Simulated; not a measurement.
# Electron bands of alpha-Ga₂S₃ ferroelectric layer monolayer

Alpha-Ga₂S₃ ferroelectric layer monolayer, with a = 3.605 Å in the plane. The bands below were taken from a PBE calculation by the program (a plane-wave cutoff of 420 eV and 18 × 18 × 1 k-points). Zero is the top of the valence band.

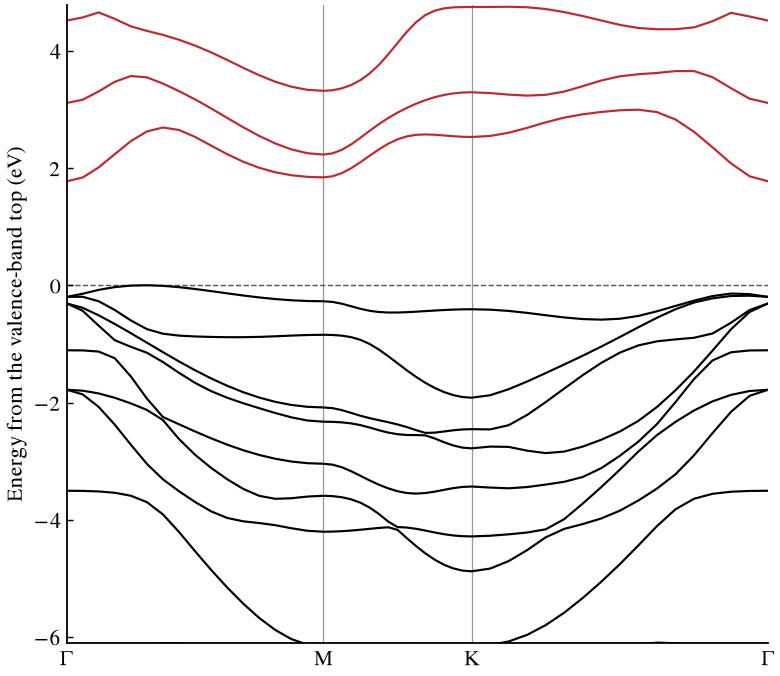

Along this path the valence-band top lies between Γ and M (about 31 % of the way from Γ) and the conduction-band bottom at Γ. That makes an indirect gap of 1.77 eV. Vertical transitions start at 1.97 eV, at Γ. Gaps from PBE tend to fall short of measured ones, often by a third or more.

| point | highest filled (eV) | lowest empty (eV) | difference (eV) |
| --- | --- | --- | --- |
| Γ | −0.20 | 1.77 | 1.97 |
| M | −0.27 | 1.84 | 2.11 |
| K | −0.41 | 2.53 | 2.94 |

The run (SCF, bands and DOS, PBE-D3(BJ), Ga2S3, 5 atoms, k-mesh 18×18×1, cutoff 420 eV) took 24 s on 2 threads of Arm Neoverse V2, shared host.
